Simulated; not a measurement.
# Electron bands of 1T-HgBr₂ monolayer in an electric field

1T-HgBr₂ monolayer, with a = 4.062 Å in the plane. A PBE calculation by the program (a plane-wave cutoff of 420 eV and 18 × 18 × 1 k-points). The field stands at right angles to the layer. Each panel has its zero at its own valence-band top.

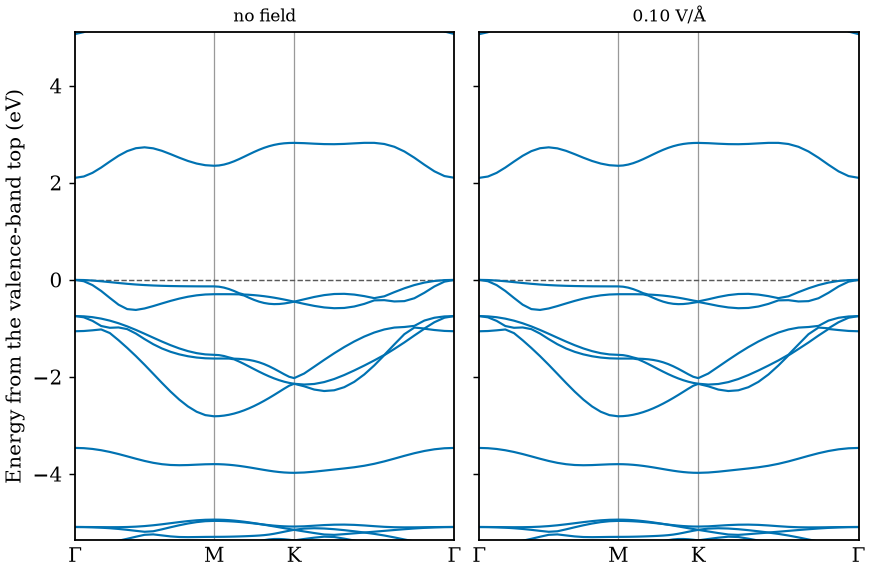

```
   field  gap on the path (eV)  smallest vertical gap (eV)  valence top  conduction bottom
no field                  2.10                        2.10            Γ                  Γ
0.10 V/Å                  2.10                        2.10            Γ                  Γ
```

The gap on this path changes by less than 0.01 eV. Gaps from PBE tend to fall short of measured ones, often by a third or more. Spin–orbit coupling is left out.

Wall times of the underlying runs (PBE-D3(BJ), HgBr2, 3 atoms, k-mesh 18×18×1, cutoff 420 eV), all on 2 threads of Arm Neoverse V2, shared host:

| run | wall time |
| --- | --- |
| SCF, bands and DOS | 15 s |
| SCF and bands | 15 s |
